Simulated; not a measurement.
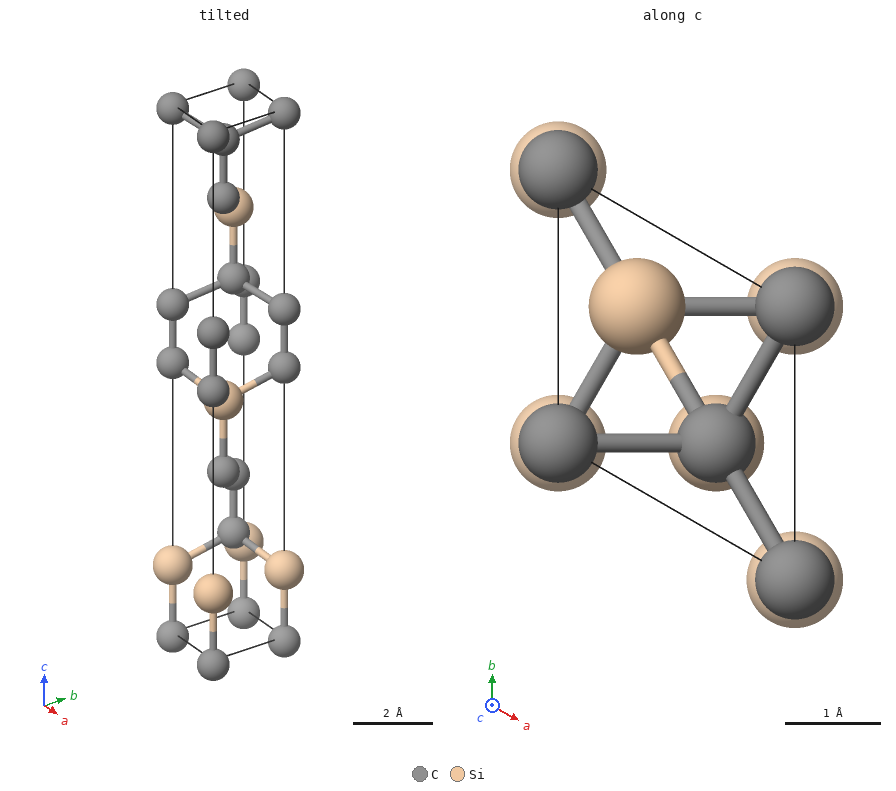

A ball-and-stick rendering, viewed slightly off an axis and along the c axis. One conventional unit cell is framed, with atoms on its boundary repeated.

SiC3, space group R3m (No. 160), a = 2.878 Å, b = 2.878 Å, c = 13.965 Å, α = 90.00°, β = 90.00°, γ = 120.00°. It goes back to a structure type filled with these elements by a generator (whether the compound takes this form wasn't checked). The cell was then strained or its atoms displaced on purpose. It was run through an electronic-structure code as a DFT input.

This one geometry was computed with an electronic-structure code (DFT, plane waves, PAW) at three levels of theory: HSE06, r2SCAN and PBE. It was relaxed with r2SCAN and then strained.

Which level gives the highest pressure at this volume, and what does that say about its equilibrium volume?

Highest: PBE (-3.6 GPa), which points to the largest equilibrium volume. Lowest, with the smallest volume: HSE06 (-10.3 GPa). Levels within 0.5 GPa of each other can't be told apart.

How does the band gap change with the level of theory?

PBE: a gap of 1.76 eV, indirect; r2SCAN: a gap of 2.02 eV, indirect; HSE06: a gap of 2.70 eV, indirect.

Collect the results in a table.

| level | cutoff (eV) | k-mesh of the run's cell | gap (eV) | pressure (GPa) |
| --- | --- | --- | --- | --- |
| HSE06 | 420 | 8×8×8 | 2.70 | -10.3 |
| r2SCAN | 500 | 10×10×10 | 2.02 | -7.0 |
| PBE | 420 | 10×10×10 | 1.76 | -3.6 |

Gaps are taken on the k-mesh, the band path or extra points of each run.

Wall times with 4 atoms in the input: PBE single point, 2 s; r2SCAN single point, 4.3 s; HSE06 single point, 88 s. They ran on 4 threads (processor not recorded). The times give a sense of scale, and aren't a controlled comparison. The program was a development build.
